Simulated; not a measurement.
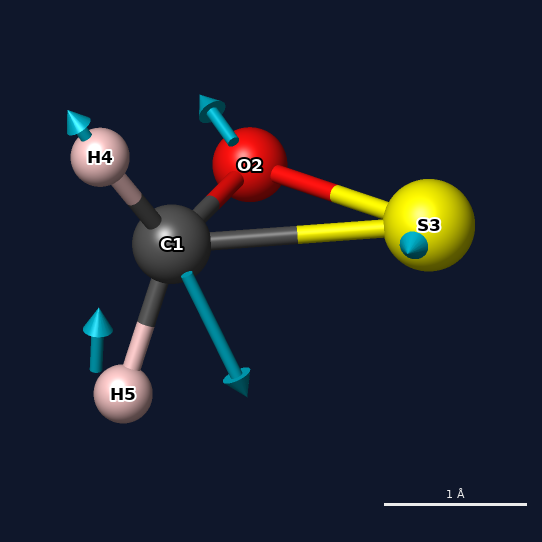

Arrows show the forces on the atoms, 0.4 Å of arrow for 1 eV/Å; forces under a tenth of the largest aren't drawn. Level of theory: PBE-D4/def2-TZVPP.

**On which atom is the force largest, and how large is it?**

On C1: 2.58 eV/Å.

List the force components in the frame of the picture (x right, y up, z towards the viewer), in eV/Å.

```csv
atom,Fx,Fy,Fz
C1,1.07,−2.18,−0.88
O2,−0.60,0.84,−0.70
S3,−0.19,−0.25,0.66
H4,−0.34,0.49,0.27
H5,0.05,1.10,0.65
```

Run time: the PBE-D4/def2-TZVPP run behind this (5 atoms in its input) took 0.95 s of wall time on 2 threads (processor not recorded). The program was a development build.
